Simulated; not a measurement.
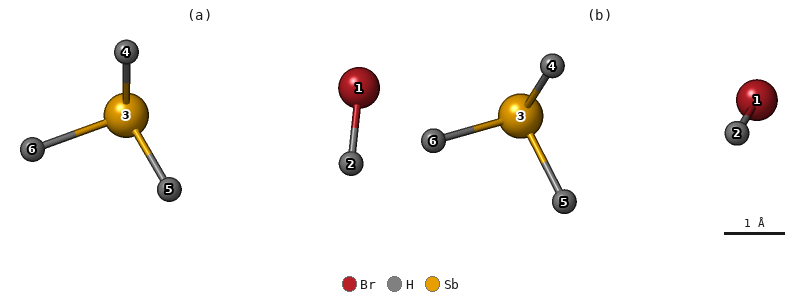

The structure of SbH₄Br before (left) and after (right) a relaxation, at one scale.

A ball-and-stick model, seen face on.

The calculation used RKS PBE0-D4/def2-TZVP.

The input:
```yaml
crystal:
  periodic: [false, false, false]
  atoms:
    - {symbol: Br, position_ang: [-0.379320, 1.017318, -2.671666]}
    - {symbol: H, position_ang: [0.230910, -0.282610, -2.702426]}
    - {symbol: Sb, position_ang: [-0.648593, 0.053209, 1.154180]}
    - {symbol: H, position_ang: [0.751100, 1.068711, 1.296666]}
    - {symbol: H, position_ang: [0.281318, -1.119093, 0.275379]}
    - {symbol: H, position_ang: [-0.235416, -0.737535, 2.647867]}
basis:
  gaussian: {orbitals: def2-TZVP}
hamiltonian: {xc: pbe0, dispersion: d4}
relax: {f_tol: 0.005, max_steps: 200}
```

Launched with:
```bash
dft run in.yaml --threads 4 --pin off --events-out ev --progress --plain --max-ram 9574MiB
```

Describe what moved and what it gained.

Over 26 accepted moves (32 points after the start) the energy falls by 0.63 kcal/mol. The largest force component goes from 0.66 to 0.0039 eV/Å. The line search rejected the trial steps at points 5, 8, 13, 15, 18, 27 of the run, counted from 0. The forces were under the threshold at step 12 (counted from 0), but the run went on from there. The largest move after the best rigid fit is that of H2, 0.72 Å. Largest moves by element: H 0.72 Å, Br 0.26 Å, Sb 0.11 Å. Some distances before and after: Sb3–H4 1.735 → 1.708 Å, Br1–H2 1.436 → 1.421 Å.

Limits of the set-up: the start holds two separate molecules, 3.1 Å apart at their closest, whose relative position is a soft coordinate.

The PBE0-D4/def2-TZVP relaxation behind this (6 atoms in its input) took 64 s of wall time on 4 threads of Arm Neoverse V1. The host was shared with other jobs. The program was a development build.
